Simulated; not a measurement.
**Geometry relaxation of NbCl5**

- system: NbCl5, SMILES Cl[Nb](Cl)(Cl)(Cl)Cl
- method: HF/STO-3G, RHF

The geometry comes from this level: PBE0-D4/def2-TZVP. Figures and captions count atoms from 1; the log counts them from 0 in places.

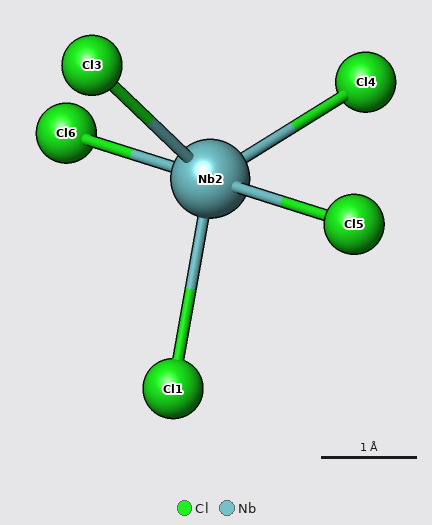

Figure 1. The structure as given in the input (ball-and-stick view, seen at a tilt; atoms are numbered from 1 in the order of the input). Sticks mark near contacts. Bond lengths as drawn: Cl–Nb 2.26 to 2.31 Å.

**The input**
```yaml
crystal:
  periodic: [false, false, false]
  atoms:
    - {symbol: Cl, position_ang: [-2.176460, -0.168870, -0.589890]}
    - {symbol: Nb, position_ang: [0.000020, -0.000000, 0.000010]}
    - {symbol: Cl, position_ang: [1.219000, -1.867930, 0.371940]}
    - {symbol: Cl, position_ang: [0.957660, 2.036860, 0.218010]}
    - {symbol: Cl, position_ang: [0.608310, -0.047250, -2.231250]}
    - {symbol: Cl, position_ang: [-0.608520, 0.047200, 2.231200]}
basis:
  gaussian:
    orbitals: STO-3G
hamiltonian:
  xc: hf
relax:
  f_tol: 0.002
output:
  orbitals: {seedname: orbitals}
```

Run as:
```bash
dft run molecule.yaml --threads 1 --pin off --max-ram 3480MiB --events-out events.jsonl --progress --plain --runs-dir runs
```

**Log**
```
The last accepted step is kept in runs//last_step.txt (removed where the run ends without a failure and the disk answers)
Functional definition: HF
  name "HF"
  exchange = exact_x
  correlation = 0
905 factors; integrals over basis functions are off by at most 6.9e-5 eV
mean field evaluation 1: about -162963.8039 eV, gradient 5.6e1 eV
mean field evaluation 2: about -162963.8576 eV, gradient 5.6e1 eV
mean field evaluation 4: about -162977.2197 eV, gradient 3.0e0 eV
mean field evaluation 8: about -162977.2752 eV, gradient 5.6e-2 eV
mean field evaluation 16: about -162965.9835 eV, gradient 4.0e0 eV
mean field evaluation 32: about -162964.8647 eV, gradient 7.9e0 eV
mean field -162977.27521864 eV, -5989.3043943201 hartree, gradient 1.7e-5 eV, S^2 0.000000; 0 other end points of the search recorded, 0 dependent functions left out
the calculation of the forces begins
reference -162977.27521864 eV, -5989.3043943201 hartree; 63, 63 occupied and 9, 9 virtual orbitals, 905 factors
relax step   1: F+E_penalty+E_count = -162977.27521864 eV  Δ(F+E_penalty+E_count) = +0.000e0 eV  max|allowed force component| = 4.974e-1 eV/Å  Δτ_max = 0.0000 Å  (67 SCF iters, accepted)
these checks for a lower state are left out or cut short: starts, cluster_reference, orbital_swaps, neighbouring_geometries, increment
905 factors; integrals over basis functions are off by at most 6.9e-5 eV
mean field -162977.27670420 eV, -5989.3044489134 hartree, gradient 1.5e-5 eV, S^2 0.000000; 0 other end points of the search recorded, 0 dependent functions left out
the calculation of the forces begins
reference -162977.27670420 eV, -5989.3044489134 hartree; 63, 63 occupied and 9, 9 virtual orbitals, 905 factors
relax step   2: F+E_penalty+E_count = -162977.27670420 eV  Δ(F+E_penalty+E_count) = -1.486e-3 eV  max|allowed force component| = 4.631e-1 eV/Å  Δτ_max = 0.0400 Å  (26 SCF iters, accepted)
these checks for a lower state are left out or cut short: starts, cluster_reference, orbital_swaps, neighbouring_geometries, increment
905 factors; integrals over basis functions are off by at most 6.9e-5 eV
mean field -162977.29066033 eV, -5989.3049617918 hartree, gradient 2.5e-5 eV, S^2 0.000000; 0 other end points of the search recorded, 0 dependent functions left out
the calculation of the forces begins
reference -162977.29066033 eV, -5989.3049617918 hartree; 63, 63 occupied and 9, 9 virtual orbitals, 905 factors
relax step   3: F+E_penalty+E_count = -162977.29066033 eV  Δ(F+E_penalty+E_count) = -1.396e-2 eV  max|allowed force component| = 8.645e-3 eV/Å  Δτ_max = 0.0180 Å  (26 SCF iters, accepted)
these checks for a lower state are left out or cut short: starts, cluster_reference, orbital_swaps, neighbouring_geometries, increment
905 factors; integrals over basis functions are off by at most 6.9e-5 eV
mean field evaluation 64: about -162977.1973 eV, gradient 2.1e-1 eV
mean field -162977.29066596 eV, -5989.3049619986 hartree, gradient 2.0e-5 eV, S^2 0.000000; 0 other end points of the search recorded, 0 dependent functions left out
the calculation of the forces begins
reference -162977.29066596 eV, -5989.3049619986 hartree; 63, 63 occupied and 9, 9 virtual orbitals, 905 factors
relax step   4: F+E_penalty+E_count = -162977.29066596 eV  Δ(F+E_penalty+E_count) = -5.628e-6 eV  max|allowed force component| = 8.178e-4 eV/Å  Δτ_max = 0.0003 Å  (26 SCF iters, accepted)
905 factors; integrals over basis functions are off by at most 6.9e-5 eV
mean field evaluation 96: about -162967.4607 eV, gradient 1.0e1 eV
```

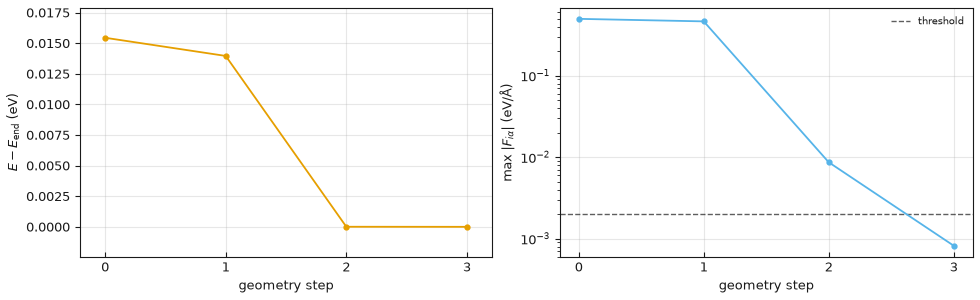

Figure 2. Progress of the relaxation, step by step (the first geometry is step 0 here and step 1 in the log).

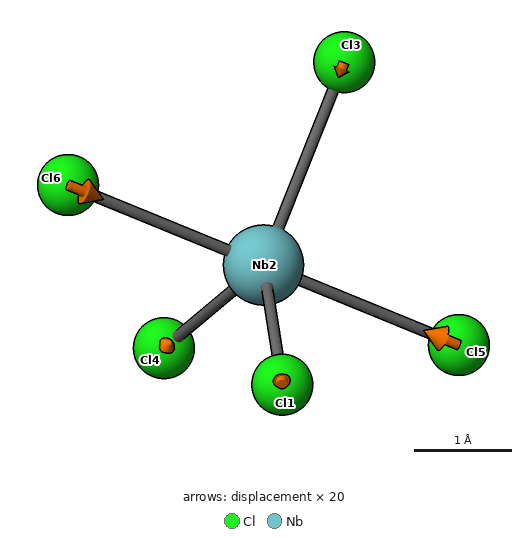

Figure 3. The starting structure with the displacements as orange arrows, magnified 20 times (ball-and-stick view, seen at a tilt). The two geometries are laid on each other by the best rigid fit. The largest moves after the best rigid fit, 0.022 Å, are those of Cl5 and Cl6. Nb stays in place. Distances before and after: Nb2–Cl5 2.313 → 2.291 Å, Cl1–Nb2 2.261 → 2.252 Å. Over 3 geometry steps the energy falls by 0.015 eV. The largest force component goes from 0.5 to 0.00082 eV/Å. (Atoms are counted from 1 in the order of the input.)

```
mean field -162977.29066596 eV, -5989.3049619986 hartree, gradient 2.0e-5 eV, S^2 0.000000; 1 other end points of the search recorded, 0 dependent functions left out
the calculation of the forces begins
reference -162977.29066596 eV, -5989.3049619986 hartree; 63, 63 occupied and 9, 9 virtual orbitals, 905 factors
Total energy: -162977.29066596 eV, -5989.3049619986 hartree
Atom 0 at    -2.167703    -0.168217    -0.587615 Å, force    -0.000818    -0.000046     0.000348 eV/Å
Atom 1 at     0.000004     0.000002     0.000004 Å, force    -0.000114    -0.000029    -0.000031 eV/Å
Atom 2 at     1.214039    -1.860486     0.370413 Å, force     0.000389    -0.000671     0.000220 eV/Å
Atom 3 at     0.953729     2.028724     0.217229 Å, force     0.000506     0.000738    -0.000550 eV/Å
Atom 4 at     0.602608    -0.046848    -2.210295 Å, force     0.000238     0.000362     0.000653 eV/Å
Atom 5 at    -0.602666     0.046836     2.210285 Å, force    -0.000200    -0.000354    -0.000640 eV/Å
Dipole moment:     0.000026     0.000006     0.000007 e Å
```

**Trajectory as extended XYZ (Å, eV, eV/Å), 4 frames, from step=1 to step=4**
```
6
Properties=species:S:1:pos:R:3:forces:R:3 step=1 energy=-162977.27522
Cl   -2.1765   -0.1689   -0.5899    0.2874   0.0223   0.0779
Nb    0.0000    0.0000    0.0000   -0.0004   0.0000  -0.0002
Cl    1.2190   -1.8679    0.3719   -0.1609   0.2464  -0.0491
Cl    0.9577    2.0369    0.2180   -0.1264  -0.2688  -0.0287
Cl    0.6083   -0.0473   -2.2313   -0.1355   0.0105   0.4974
Cl   -0.6085    0.0472    2.2312    0.1358  -0.0105  -0.4973
6
Properties=species:S:1:pos:R:3:forces:R:3 step=2 energy=-162977.27670
Cl   -2.1576   -0.1674   -0.5848   -0.3266  -0.0253  -0.0884
Nb    0.0000    0.0000    0.0000    0.0000  -0.0001   0.0000
Cl    1.2084   -1.8518    0.3687    0.1829  -0.2804   0.0558
Cl    0.9493    2.0192    0.2162    0.1437   0.3058   0.0325
Cl    0.5978   -0.0464   -2.1927    0.1264  -0.0097  -0.4631
Cl   -0.5979    0.0464    2.1927   -0.1264   0.0097   0.4631
6
Properties=species:S:1:pos:R:3:forces:R:3 step=3 energy=-162977.29066
Cl   -2.1675   -0.1682   -0.5874   -0.0086  -0.0007  -0.0025
Nb    0.0000    0.0000    0.0000   -0.0002   0.0000   0.0000
Cl    1.2139   -1.8602    0.3704    0.0049  -0.0076   0.0015
Cl    0.9537    2.0284    0.2171    0.0038   0.0083   0.0011
Cl    0.6026   -0.0468   -2.2100    0.0016  -0.0002  -0.0061
Cl   -0.6027    0.0468    2.2100   -0.0015   0.0002   0.0061
6
Properties=species:S:1:pos:R:3:forces:R:3 step=4 energy=-162977.29067
Cl   -2.1677   -0.1682   -0.5876   -0.0008   0.0000   0.0003
Nb    0.0000    0.0000    0.0000   -0.0001   0.0000   0.0000
Cl    1.2140   -1.8605    0.3704    0.0004  -0.0007   0.0002
Cl    0.9537    2.0287    0.2172    0.0005   0.0007  -0.0006
Cl    0.6026   -0.0468   -2.2103    0.0002   0.0004   0.0007
Cl   -0.6027    0.0468    2.2103   -0.0002  -0.0004  -0.0006
```

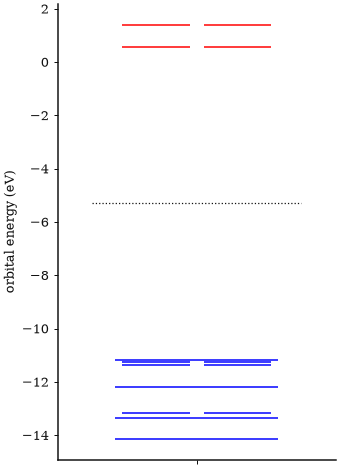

Figure 4. Orbital energies near the frontier; the dotted line parts filled from empty levels, and levels within 0.02 eV of each other stand side by side. Highest filled −11.16 eV, lowest empty 0.55 eV, 11.71 eV apart.

**Summary**

```tsv
quantity	value
outcome	converged
total energy	−5989.304962 hartree
basis functions	72
largest force	0.001 eV/Å
SCF solution under orbital rotations	stable
HOMO	−11.16 eV
LUMO	0.55 eV
dipole moment	0.00 D
hardware	1 thread of Arm Neoverse N1, 24 GiB of memory available, shared host
wall time	33 s
peak memory	0.21 GiB
```
